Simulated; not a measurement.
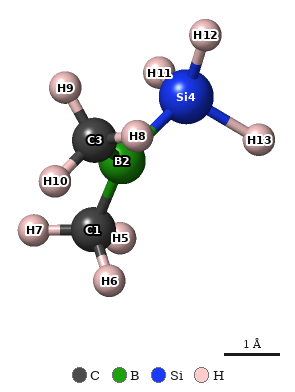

This is the input geometry for a relaxation of C$_{2}$H$_{9}$BSi (coarse preliminary run). The picture is a ball-and-stick view, seen from a free direction.

The start comes from a force field.

Level of theory: RKS PBE-D4/def2-SVP.

Input
```yaml
crystal:
  periodic: [false, false, false]
  atoms:
    - {symbol: C, position_ang: [-0.014600, 1.453500, -0.706100]}
    - {symbol: B, position_ang: [0.059500, 0.101600, 0.036100]}
    - {symbol: C, position_ang: [0.991900, -0.041100, 1.280000]}
    - {symbol: Si, position_ang: [-0.884200, -1.422300, -0.575100]}
    - {symbol: H, position_ang: [-0.772300, 1.408800, -1.583300]}
    - {symbol: H, position_ang: [-0.429700, 2.285600, -0.010900]}
    - {symbol: H, position_ang: [0.958600, 1.801400, -1.102200]}
    - {symbol: H, position_ang: [0.469000, -0.328300, 2.173800]}
    - {symbol: H, position_ang: [1.795900, -0.799000, 1.126000]}
    - {symbol: H, position_ang: [1.531500, 0.924100, 1.529400]}
    - {symbol: H, position_ang: [-0.597300, -1.744600, -1.938400]}
    - {symbol: H, position_ang: [-0.645400, -2.580600, 0.305800]}
    - {symbol: H, position_ang: [-2.442400, -1.094000, -0.520300]}
basis:
  gaussian: {orbitals: def2-SVP}
hamiltonian: {xc: pbe, dispersion: d4}
relax: {f_tol: 0.03, max_steps: 200}
```

Where does the relaxation end?

The energy falls by 0.488 eV in 11 accepted moves (15 points after the start). Largest force component: 2.6 eV/Å at the start, 0.024 eV/Å at the end. The line search rejected the trial steps at points 5, 10, 12, 13 of the run, counted from 0. The forces were under the threshold at step 4 (counted from 0), but the run went on from there. H5 moves most after the best rigid fit: 0.45 Å. Largest moves by element: H 0.45 Å, Si 0.18 Å, C 0.11 Å, B 0.07 Å. Among the contacts that change: B2–Si4 1.894 → 2.042 Å, Si4–H11 1.430 → 1.513 Å, Si4–H13 1.593 → 1.513 Å, C1–H5 1.160 → 1.108 Å. Among the angles between lasting bonds that change: B2–C3–H9 112.5° → 104.4°, B2–C1–H6 110.9° → 103.7°, B2–C1–H5 111.2° → 116.7°. Among other motions, groups turn about C1–B2 by about 25°.

History of the run:

```json
{"step": "0", "E − E(0), eV": "0.0000", "largest force component, eV/Å": "2.6080", "note": ""}
{"step": "1", "E − E(0), eV": "-0.4162", "largest force component, eV/Å": "0.8373", "note": ""}
{"step": "2", "E − E(0), eV": "-0.4684", "largest force component, eV/Å": "0.2210", "note": ""}
{"step": "3", "E − E(0), eV": "-0.4784", "largest force component, eV/Å": "0.0366", "note": ""}
{"step": "4", "E − E(0), eV": "-0.4790", "largest force component, eV/Å": "0.0063", "note": ""}
{"step": "5", "E − E(0), eV": "-0.4622", "largest force component, eV/Å": "0.5220", "note": "rejected"}
{"step": "6", "E − E(0), eV": "-0.4794", "largest force component, eV/Å": "0.0156", "note": ""}
{"step": "7", "E − E(0), eV": "-0.4804", "largest force component, eV/Å": "0.1361", "note": ""}
{"step": "8", "E − E(0), eV": "-0.4816", "largest force component, eV/Å": "0.0741", "note": ""}
{"step": "9", "E − E(0), eV": "-0.4840", "largest force component, eV/Å": "0.0143", "note": ""}
{"step": "10", "E − E(0), eV": "-0.4749", "largest force component, eV/Å": "0.4687", "note": "rejected"}
{"step": "11", "E − E(0), eV": "-0.4862", "largest force component, eV/Å": "0.0762", "note": ""}
{"step": "12", "E − E(0), eV": "-0.4852", "largest force component, eV/Å": "0.2231", "note": "rejected"}
{"step": "13", "E − E(0), eV": "-0.4803", "largest force component, eV/Å": "0.2577", "note": "rejected"}
{"step": "14", "E − E(0), eV": "-0.4870", "largest force component, eV/Å": "0.0329", "note": ""}
{"step": "15", "E − E(0), eV": "-0.4879", "largest force component, eV/Å": "0.0238", "note": ""}
```

The structure at the end:

```xyz
13

C     0.0183    1.4701   -0.7638
B     0.1164    0.1378    0.0620
C     1.0800    0.0204    1.2956
Si   -1.0418   -1.4467   -0.5005
H    -0.3735    1.3883   -1.7974
H    -0.7287    2.0811   -0.1948
H     0.9534    2.0711   -0.7569
H     0.6871   -0.5909    2.1347
H     1.9561   -0.5617    0.9113
H     1.4803    0.9823    1.6785
H    -0.7043   -1.8705   -1.9129
H    -0.9214   -2.6674    0.3797
H    -2.5015   -1.0488   -0.5207
```

After the run, drawn alike:

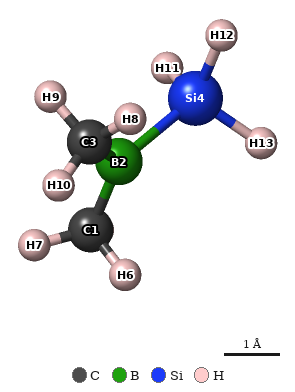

Cost: a run of the calculation behind this (13 atoms in its input) took 14 s of wall time on 4 threads of Arm Neoverse V2. Command: `dft run in.yaml --threads 4 --pin off --events-out ev --progress --plain --max-ram 10444MiB`. The host was shared, and the program was a development build.
